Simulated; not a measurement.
# Amorphous germanium: ring sizes

Amorphous germanium at 5.19 g/cm³. 66 atoms were melted at 3500 K with Tersoff's potential (1989) and cooled to 300 K at 5 K/ps, and the energy was minimised. The density is an input, not a result.

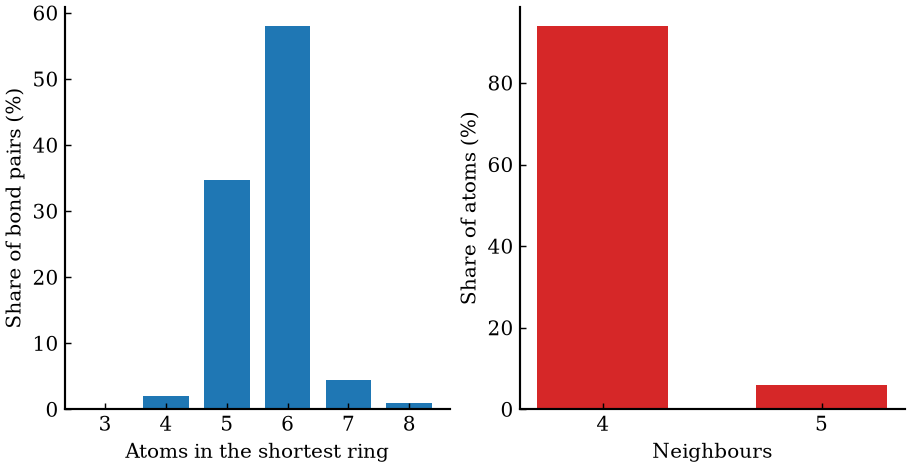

For every two bonds that meet at an atom, the left panel takes the smallest closed loop of bonds that runs through both. In crystalline silicon, germanium and diamond this is always a ring of six. Here 58 % of the pairs close in six atoms, 35 % in five and 4 % in seven. 94 % of the atoms have four neighbours and 6 % five. Odd rings can't occur in a diamond lattice, so they measure how far the network is from a crystal.

Unless a measurement is named, the values are calculated.

Measured cost: 34 s on 4 threads of Arm Neoverse V2, shared host (SCF, PBE, Ge, 66 atoms, k-mesh 1×1×1, cutoff 420 eV).
